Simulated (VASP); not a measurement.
# Cr monolayer on Nb(110) in VASP, part 2 of 3

Wanted: how Cr monolayer on Nb(110) relaxes, and what it costs to take an electron out.

VASP 6.6.1; PBE, spin-polarised from a ferromagnetic start; plane waves and PAW (Nb_pv, Cr).

Still holding for the runs below: The magnetic state follows from one typed start and may not be the lowest.

So far. Step 2 (Relaxing the slab): The run ended after 7 ionic steps, 0.057 eV below its first step, once the forces on the free atoms met EDIFFG = -0.03.

**3. Vacuum level and density of states**

A static run writes the electrostatic potential without exchange and correlation (LVHAR), which is flat in the vacuum and gives the level to count from. The dipole correction cancels the field that unlike faces would set up across the vacuum.

INCAR

```
SYSTEM = Nb4Cr
PREC = Normal
ENCUT = 300
EDIFF = 1E-06
NELM = 120
ISMEAR = -1
SIGMA = 0.1
LREAL = .FALSE.
ALGO = Fast
GGA = PE
NBANDS = 85
ISPIN = 2
MAGMOM = 0 0 0 0 0 0 0 0 3 3
LASPH = .TRUE.
LMAXMIX = 4
LORBIT = 11
LWAVE = .TRUE.
LCHARG = .TRUE.
IDIPOL = 3
LDIPOL = .TRUE.
DIPOL = 0.5 0.5 0.502
LVHAR = .TRUE.
LVACPOTAV = .TRUE.
LELF = .TRUE.
NEDOS = 1500
```

POSCAR

```
Nb4Cr
1.0
    4.6669047558      0.0000000000      0.0000000000
    0.0000000000      3.3000000000      0.0000000000
    0.0000000000      0.0000000000     26.1203839893
Nb Cr
8 2
Direct
    0.0000000000      0.0000000000      0.3260728348
    0.5000000000      0.5000000000      0.3260728348
    0.0000000000      0.5000000000      0.4132400097
    0.5000000000      0.0000000000      0.4132400097
    0.0000000000      0.0000000000      0.5043992736
    0.5000000000      0.5000000000      0.5043992736
    0.0000000000      0.5000000000      0.5955055977
    0.5000000000      0.0000000000      0.5955055977
    0.0000000000      0.0000000000      0.6730385467
    0.5000000000      0.5000000000      0.6730385467
```

KPOINTS

```
Automatic mesh
0
Gamma
6 8 1
0 0 0
```

The projector-augmented-wave data sets are Nb_pv and Cr (PBE family, release 64).

On the command line:

```bash
$ mpirun -np 4 vasp_std
```

The log of the run:

```text
[banner, memory and clock lines left out]
running    4 mpi-ranks, on    1 nodes
 distrk:  each k-point on    4 cores,    1 groups
 distr:  one band on    1 cores,    4 groups

 POSCAR found type information on POSCAR NbCr
 POSCAR found :  2 types and      10 ions
 LDA part: xc-table for (Slater+PW92), standard interpolation
|                                                                             |
|           W    W    AA    RRRRR   N    N  II  N    N   GGGG   !!!           |
|           W    W   A  A   R    R  NN   N  II  NN   N  G    G  !!!           |
|           W    W  A    A  R    R  N N  N  II  N N  N  G       !!!           |
|           W WW W  AAAAAA  RRRRR   N  N N  II  N  N N  G  GGG   !            |
|           WW  WW  A    A  R   R   N   NN  II  N   NN  G    G                |
|           W    W  A    A  R    R  N    N  II  N    N   GGGG   !!!           |
|                                                                             |
|     The number of bands has been changed from the values supplied in        |
|     The orbitals not found in the WAVECAR file will be initialized with     |
|     random numbers, which is usually adequate. For correlated               |
|     calculations, however, you should redo the groundstate calculation.     |
|     I found NBANDS = 85. Now, NBANDS = 88.                                  |
|                                                                             |

 POSCAR, INCAR and KPOINTS ok, starting setup
 FFT: planning ... GRIDC
 FFT: planning ... GRID_SOFT
 FFT: planning ... GRID
 WAVECAR not read
 entering main loop
       N       E                     dE             d eps       ncg     rms          rms(c)
DAV:   1     0.918397212026E+03    0.91840E+03   -0.37802E+04  8176   0.726E+02
DAV:   2    -0.457154669119E+02   -0.96411E+03   -0.90511E+03  7064   0.406E+02
DAV:   3    -0.105561076747E+03   -0.59846E+02   -0.54228E+02 10088   0.943E+01
DAV:   4    -0.108994388289E+03   -0.34333E+01   -0.33129E+01 10016   0.250E+01
DAV:   5    -0.109080917694E+03   -0.86529E-01   -0.86374E-01 10560   0.457E+00    0.573E+01
RMM:   6    -0.517933390808E+03   -0.40885E+03   -0.41737E+02 11134   0.658E+01    0.147E+02
RMM:   7    -0.177669612869E+03    0.34026E+03   -0.40523E+01  9978   0.263E+01    0.554E+01
RMM:   8    -0.245166255793E+03   -0.67497E+02   -0.59499E+01  9942   0.332E+01    0.470E+01
RMM:   9    -0.178284455084E+03    0.66882E+02   -0.27670E+01 10420   0.178E+01    0.473E+01
RMM:  10    -0.109827856868E+03    0.68457E+02   -0.83863E+00 10058   0.979E+00    0.365E+01
RMM:  11    -0.969299363168E+02    0.12898E+02   -0.34176E+00  8272   0.763E+00    0.262E+01
RMM:  12    -0.936541386666E+02    0.32758E+01   -0.19816E+00 10051   0.373E+00    0.242E+01
RMM:  13    -0.922869664260E+02    0.13672E+01   -0.97724E-01  9906   0.279E+00    0.180E+01
RMM:  14    -0.906713611972E+02    0.16156E+01   -0.13842E+00 10424   0.356E+00    0.135E+01
RMM:  15    -0.908135576231E+02   -0.14220E+00   -0.42864E-01 10131   0.182E+00    0.120E+01
RMM:  16    -0.922291480046E+02   -0.14156E+01   -0.52493E-01 10329   0.224E+00    0.121E+01
RMM:  17    -0.926942872065E+02   -0.46514E+00   -0.13559E+00 11462   0.392E+00    0.861E+00
RMM:  18    -0.935614456585E+02   -0.86716E+00   -0.45399E-01 10643   0.164E+00    0.880E+00
RMM:  19    -0.938014544188E+02   -0.24001E+00   -0.36000E-01 10609   0.115E+00    0.692E+00
RMM:  20    -0.938826414159E+02   -0.81187E-01   -0.15289E-01  9847   0.826E-01    0.515E+00
RMM:  21    -0.940384702962E+02   -0.15583E+00   -0.10718E-01 10043   0.639E-01    0.481E+00
RMM:  22    -0.942227629635E+02   -0.18429E+00   -0.14381E-01 10985   0.670E-01    0.459E+00
RMM:  23    -0.942473312557E+02   -0.24568E-01   -0.28437E-02 10260   0.476E-01    0.313E+00
RMM:  24    -0.943595317179E+02   -0.11220E+00   -0.19809E-02 10473   0.413E-01    0.316E+00
RMM:  25    -0.943521422174E+02    0.73895E-02   -0.12417E-02 10425   0.317E-01    0.226E+00
RMM:  26    -0.943594676400E+02   -0.73254E-02   -0.40039E-03 10586   0.141E-01    0.209E+00
RMM:  27    -0.943350367014E+02    0.24431E-01   -0.54830E-03 10328   0.148E-01    0.192E+00
RMM:  28    -0.943266789482E+02    0.83578E-02   -0.83543E-04 10233   0.708E-02    0.190E+00
RMM:  29    -0.943242905405E+02    0.23884E-02   -0.31791E-04 10668   0.412E-02    0.190E+00
RMM:  30    -0.943247256300E+02   -0.43509E-03   -0.52687E-04 10583   0.687E-02    0.190E+00
[...]
RMM:  50    -0.944038591015E+02   -0.17434E-04   -0.29599E-06  7568   0.546E-03    0.620E-03
RMM:  51    -0.944038635171E+02   -0.44156E-05   -0.14654E-06  7030   0.418E-03    0.367E-03
RMM:  52    -0.944038556036E+02    0.79135E-05   -0.52596E-07  6465   0.296E-03    0.304E-03
RMM:  53    -0.944038620949E+02   -0.64913E-05   -0.41522E-07  6063   0.205E-03    0.305E-03
RMM:  54    -0.944038668909E+02   -0.47959E-05   -0.22863E-07  5695   0.146E-03    0.329E-03
RMM:  55    -0.944038748388E+02   -0.79479E-05   -0.17409E-07  5244   0.137E-03    0.234E-03
RMM:  56    -0.944038845974E+02   -0.97586E-05   -0.14928E-07  5246   0.108E-03    0.242E-03
RMM:  57    -0.944038904274E+02   -0.58300E-05   -0.10054E-07  4964   0.107E-03    0.203E-03
RMM:  58    -0.944038968185E+02   -0.63911E-05   -0.16995E-07  5234   0.108E-03    0.121E-03
RMM:  59    -0.944038990806E+02   -0.22621E-05   -0.89166E-08  5238   0.114E-03    0.668E-04
RMM:  60    -0.944039001158E+02   -0.10352E-05   -0.60809E-08  4809   0.959E-04    0.678E-04
RMM:  61    -0.944039011078E+02   -0.99199E-06   -0.70537E-08  4867   0.968E-04
|                                                                             |
|           W    W    AA    RRRRR   N    N  II  N    N   GGGG   !!!           |
|           W    W   A  A   R    R  NN   N  II  NN   N  G    G  !!!           |
|           W    W  A    A  R    R  N N  N  II  N N  N  G       !!!           |
|           W WW W  AAAAAA  RRRRR   N  N N  II  N  N N  G  GGG   !            |
|           WW  WW  A    A  R   R   N   NN  II  N   NN  G    G                |
|           W    W  A    A  R    R  N    N  II  N    N   GGGG   !!!           |
|                                                                             |
|     Did not find any points to average over, which means that no vacuum     |
|     field-free region was found. Please increase the size of  your cell     |
|     in the dimension of the dipole correction to obtain accurate            |
|     workfunction values.                                                    |
|                                                                             |

   1 F= -.94403901E+02 E0= -.94172740E+02  d E =-.462321E+00  mag=     5.7479
 writing wavefunctions
```

Wall time 11 min (4 MPI ranks of Intel Xeon Platinum 8175M at 2.50GHz (Skylake/Cascade Lake), shared host); peak memory 0.94 GiB; 34 min of CPU time.

OUTCAR, selected parts (step 3):

```text
The static configuration has the point symmetry C_2v.

 Found     20 irreducible k-points:

   k-points           NKPTS =     20   k-points in BZ     NKDIM =     20   number of bands    NBANDS=     88

   NELECT =     100.0000    total number of electrons

 dipolmoment           0.000000      0.000000     -0.081516 electrons x Angstroem

 E-fermi :   0.0620

 spin component 1
 k-point     1 :       0.0000    0.0000    0.0000
  band No.  band energies     occupation
    ...
     46      -0.5350      0.99745
     47      -0.3671      0.98649
     48      -0.3636      0.98602
     49      -0.2930      0.97207
     50      -0.1037      0.83988
     51       0.1017      0.40207
     52       0.1620      0.26903
     53       0.3802      0.03984
     54       0.5299      0.00921
     55       0.5557      0.00713
    ...

 k-point     2 :       0.1667    0.0000    0.0000
  band No.  band energies     occupation
    ...
     46      -0.7411      0.99967
     47      -0.5029      0.99649
     48      -0.2999      0.97388
     49      -0.1856      0.92247
     50      -0.1238      0.86502
     51       0.1813      0.23266
     52       0.2911      0.09186
     53       0.3701      0.04388
     54       0.3945      0.03471
     55       0.4476      0.02072
    ...

 k-point     3 :       0.3333    0.0000    0.0000
  band No.  band energies     occupation
    ...
     48      -0.4002      0.99026
     49      -0.2849      0.96980
     50      -0.2503      0.95781
     51      -0.0148      0.68318
     52       0.0115      0.62371
     53       0.1884      0.22023
     54       0.2329      0.15324
     55       0.5194      0.01021
     56       0.6632      0.00244
     57       0.7001      0.00169
    ...

 k-point     4 :       0.5000    0.0000    0.0000
  band No.  band energies     occupation
    ...
     48      -0.6696      0.99934
     49      -0.2707      0.96536
     50      -0.2707      0.96536
     51       0.0254      0.59042
     52       0.0254      0.59042
     53       0.2505      0.13181
     54       0.2505      0.13181
     55       0.7345      0.00120
     56       0.7345      0.00120
     57       0.9736      0.00011
    ...

  Total       -3.2705552     -2.6995321     -0.7458542      0.0000000      0.0000000      0.0000000
  in kB      -13.0259569    -10.7516878     -2.9705856      0.0000000      0.0000000      0.0000000
  external PRESSURE =      -8.9160768 kB  Pullay stress =       0.0000000 kB

 POSITION                                       TOTAL-FORCE (eV/Angst)
 -----------------------------------------------------------------------------------
      0.00000      0.00000      8.51715         0.000000     -0.000000     -0.001682
      2.33345      1.65000      8.51715         0.000000      0.000000     -0.001682
      0.00000      1.65000     10.79399         0.000000     -0.000000      0.000162
      2.33345      0.00000     10.79399         0.000000      0.000000      0.000162
      0.00000      0.00000     13.17510         0.000000      0.000000      0.017420
      2.33345      1.65000     13.17510         0.000000      0.000000      0.017420
      0.00000      1.65000     15.55483         0.000000      0.000000     -0.018720
      2.33345      0.00000     15.55483         0.000000      0.000000     -0.018720
      0.00000      0.00000     17.58003         0.000000      0.000000      0.002820
      2.33345      1.65000     17.58003         0.000000      0.000000      0.002820
 -----------------------------------------------------------------------------------
    total drift:                               -0.000000      0.000000     -0.007518

  FREE ENERGIE OF THE ION-ELECTRON SYSTEM (eV)
  ---------------------------------------------------
  free  energy   TOTEN  =       -94.4039011078 eV

  energy  without entropy=      -93.9415796922  energy(sigma->0) =      -94.17274040

 vacuum level on the upper side and lower side of the slab         3.616         4.574

 total charge
# of ion       s       p       d       tot
------------------------------------------
    1        0.415   6.193   3.099   9.707
    2        0.415   6.193   3.099   9.707
    3        0.426   6.310   3.111   9.848
    4        0.426   6.310   3.111   9.848
    5        0.419   6.301   3.084   9.803
    6        0.419   6.301   3.084   9.803
    7        0.430   6.313   3.122   9.865
    8        0.430   6.313   3.122   9.865
    9        0.455   0.348   4.247   5.049
   10        0.455   0.348   4.247   5.049
--------------------------------------------------
tot          4.290  50.929  33.325  88.544

 magnetization (x)
# of ion       s       p       d       tot
------------------------------------------
    1        0.000  -0.000  -0.003  -0.003
    2        0.000  -0.000  -0.003  -0.003
    3       -0.001   0.001  -0.009  -0.009
    4       -0.001   0.001  -0.009  -0.009
    5        0.003  -0.000   0.016   0.019
    6        0.003  -0.000   0.016   0.019
    7       -0.013  -0.008  -0.329  -0.350
    8       -0.013  -0.008  -0.329  -0.350
    9        0.031   0.048   2.851   2.930
   10        0.031   0.048   2.851   2.930
--------------------------------------------------
tot          0.042   0.081   5.051   5.175

[... 6 parts as in an earlier step ...]

[... 10 further parts left out ...]
```

With spin, VASP writes an ELF for each channel.

Numbers from this step:

* electronic cycles: 61
* Fermi energy: 0.062 eV
* DOS at the Fermi level: 14.06 states/eV/cell
* dipole moment: 0, 0, -0.08152 e·Å
* vacuum levels: 3.616, 4.574 eV
* work functions of the upper and lower face: 3.554, 4.512 eV

The density of states has structure finer than the step of the table below, so its rows give means over 2 eV, whole bins alone (the curve runs from -12.0 to 7.88 eV). Peaks (eV: height): total up -1.5: 9.75, 3.8: 8.47; total down -2.6: 6.85, -1.4: 8.25, -0.6: 7.64, 3.8: 8.57; Nb s up -4.8: 0.277, -3.3: 0.856; Nb s down -4.7: 0.340, -3.1: 0.822; Nb p up -2.7: 0.353, -0.2: 0.569, 4.6: 0.285, 5.9: 0.253.

Means over bins of 0.090 eV. The density of states by energy, zero at the Fermi level; means over each step; 7 of 14 lines; values in states/eV/cell:

```
energy (eV)  total up  total down  Nb s up  Nb s down  Nb p up  Nb p down  Nb d up
         -8         0           0        0          0        0          0        0
         -6     0.155       0.111   0.0577     0.0546  0.00437    0.00301   8.1e-4
         -4      2.43        1.99    0.442      0.450    0.107      0.102    0.751
         -2      7.86        6.04    0.278      0.283    0.332      0.335     3.41
          0      6.67        6.47   0.0969     0.0985    0.467      0.494     3.12
          2      4.84        6.60   0.0525     0.0513    0.232      0.225     3.34
          4      6.34        6.61   0.0842     0.0812    0.181      0.177     4.63
          6      2.84        2.93   0.0625     0.0638    0.204      0.206     1.10
```

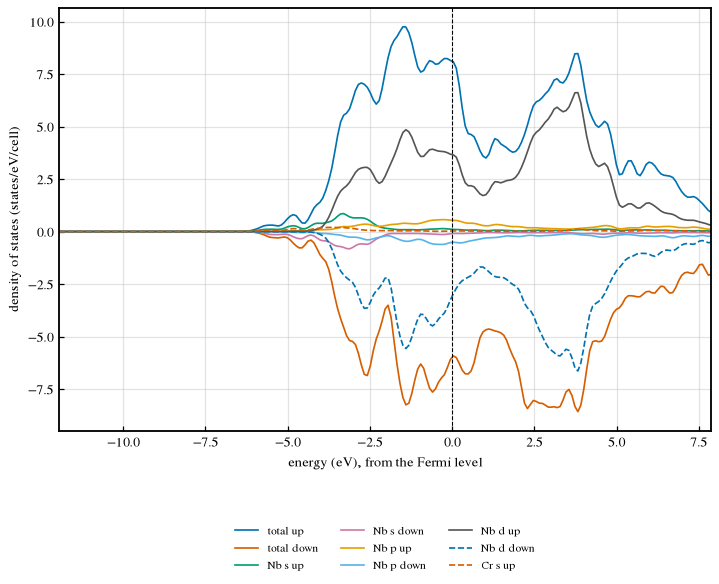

Density of states against energy. Down spins are drawn negative.

The planar average of the electrostatic potential oscillates, so the rows of the table below give means over windows of 2.33 Å about each position, cut where the curve ends. Its maxima inside the range that stand out by 2 % of the span (Å: eV): 2.6: 4.51, 9.7: -1.62, 12.0: -0.848, 14.3: -0.898, 16.7: -2.45. Its minima: 8.5: -8.54, 10.8: -8.43, 13.2: -8.39, 15.5: -8.59, 17.6: -8.88.

Zero at the Fermi level. The planar average of the electrostatic potential by height; means over each step:

```
height (Å)  planar average of the electrostatic potential (eV)
      1.17                                                4.48
      3.50                                                4.51
      5.83                                                4.13
      8.16                                               -4.57
     10.48                                               -5.16
     12.82                                               -4.92
     15.14                                               -5.08
     17.48                                               -4.93
     19.80                                                2.95
     22.13                                                3.55
     24.46                                                3.55
```

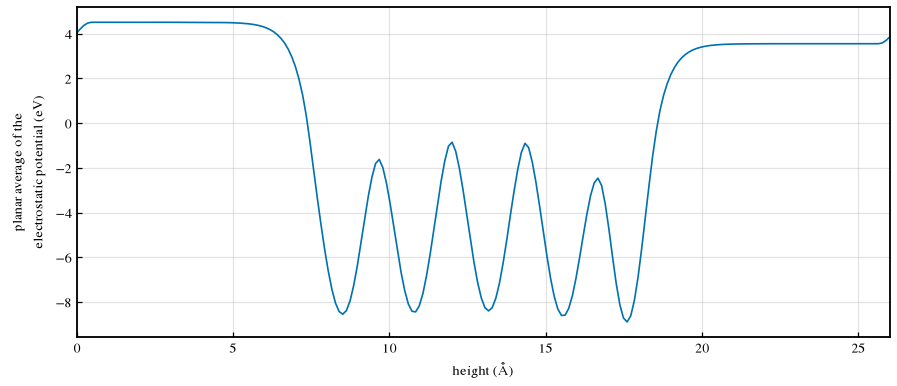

Planar average of the electrostatic potential, plotted against height.

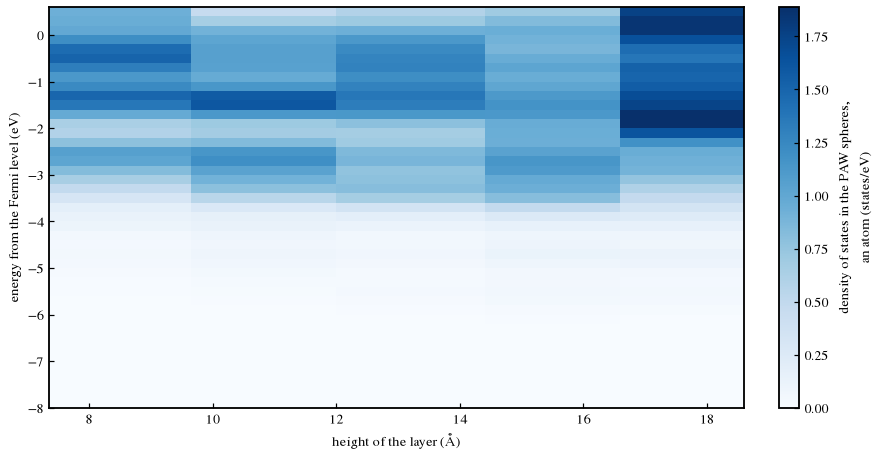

Density of states in the PAW spheres, an atom over height of the layer and energy from the Fermi level.

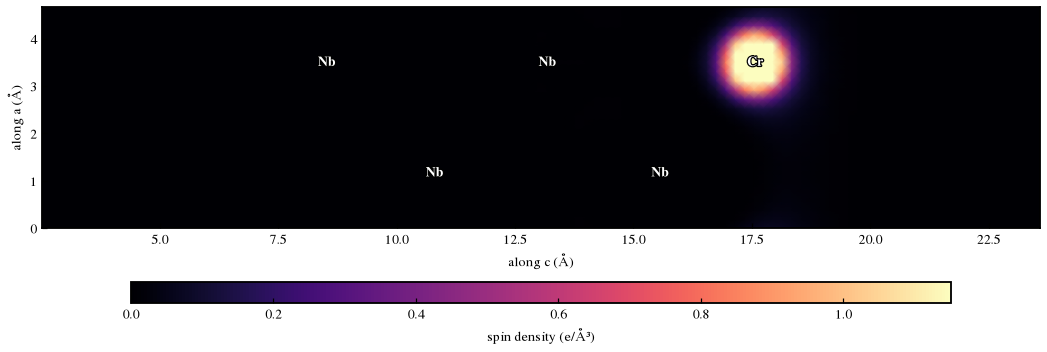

Spin density in the ca plane at fractional y = 0.000, with atoms of Nb and Cr within 0.2 Å of it. The map starts off the cell's origin, so that atoms lie inside it. The far vacuum is left out of the map.

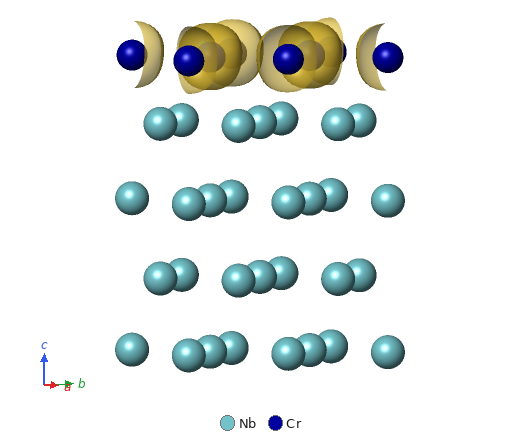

Surface of spin density = 0.12 e/Å³, which holds about 70 % of the integral of its size. 1×2×1 cells are drawn.

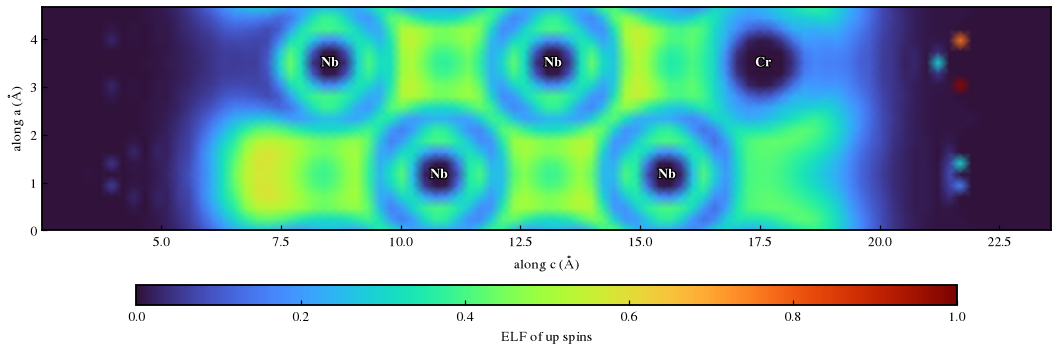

ELF of up spins in the ca plane at fractional y = 0.000, with atoms of Nb and Cr within 0.2 Å of it. It is the smooth field of the valence electrons, not physical close to the nuclei. The map starts off the cell's origin, so that atoms lie inside it. The far vacuum is left out of the map.

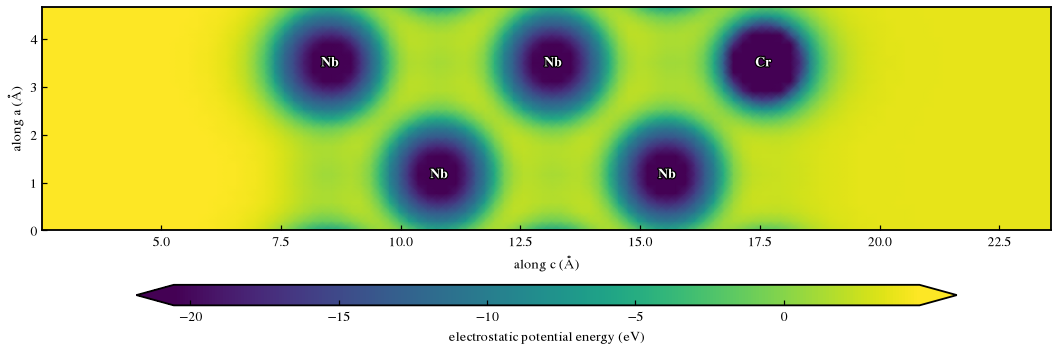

Electrostatic potential energy in the ca plane at fractional y = 0.000, with atoms of Nb and Cr within 0.2 Å of it. With pseudopotentials it is smooth inside the atoms' cores, unlike the true potential. The map starts off the cell's origin, so that atoms lie inside it. The far vacuum is left out of the map.

The map of layer states is cut here 0.5 eV above the Fermi level, so it leaves out the states above that.

The vacuum level lies 3.55 eV above the Fermi level at the upper face; the two faces differ by 0.96 eV, the step that the slab's dipole of -0.082 e·Å makes.

VASP counts the dipole in electrons times Å, so a positive number points the physical dipole along −c.

The program found no field-free point at its default tolerance, but its printed level agrees with the flat part of the planar average.

On this mesh the fine structure of the density of states is sampling noise, and high empty states may be cut by the number of bands.

(Continued in part 3 of 3.)

[Lines on the potential files, build, host, timing and source positions are cut from VASP's logs without a mark.]

[Logs are printed without paths, hosts, clocks, repeated set-up lines and the standing remarks that a program may print on its own settings, such as how far it seeks lower states.]

[Hosts, paths, dates, database ids (printed as entryN), source tags and the programs' standing remarks are cut or masked in the printed files.]

[Runs that stopped without an error message from VASP are left out.]

[In band tables of VASP the shares of atoms and orbitals are scaled to a sum of 1 inside the atoms' spheres.]
